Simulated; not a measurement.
# Sn on the Li site in LiCl: how the atoms around it move

Sn on the Li site in LiCl, a crystal with space group Fm3̄m: charge state +1, in a supercell of 64 atoms. The atoms were relaxed with r²SCAN.

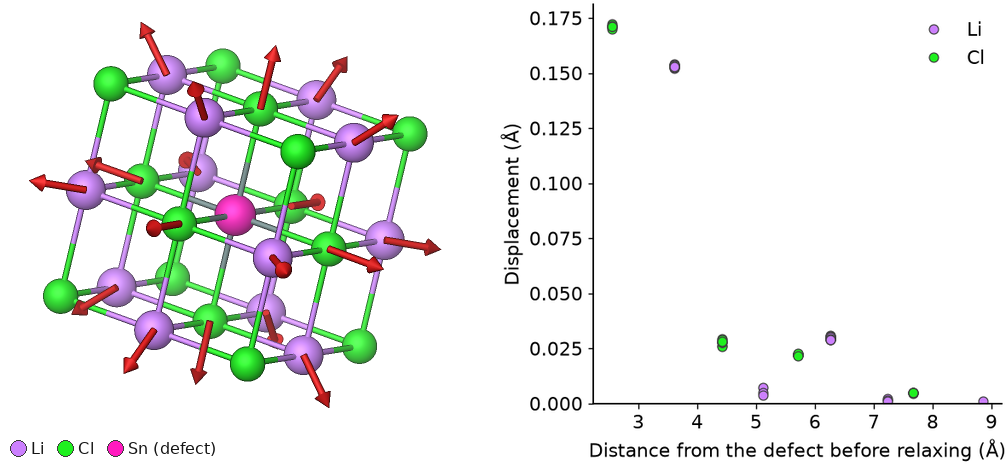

Left: the surroundings of the defect before relaxing, with arrows 9 times as long as the displacements. Right: how far each other atom moves.

The nearest neighbours of the Sn atom are six Cl. Their distance from it grows from 2.56 to 2.73 Å on average. The largest displacement of another atom is 0.17 Å; beyond 5.1 Å, half the shortest distance between a defect and its periodic image, no atom moves by more than 0.04 Å.

Cost of the run (relaxation of atoms, r2SCAN, Li31SnCl32, 64 atoms, charge +1, k-mesh 1×1×1, cutoff 500 eV): 61 s of wall time on 4 threads of Arm Neoverse V1, shared host.
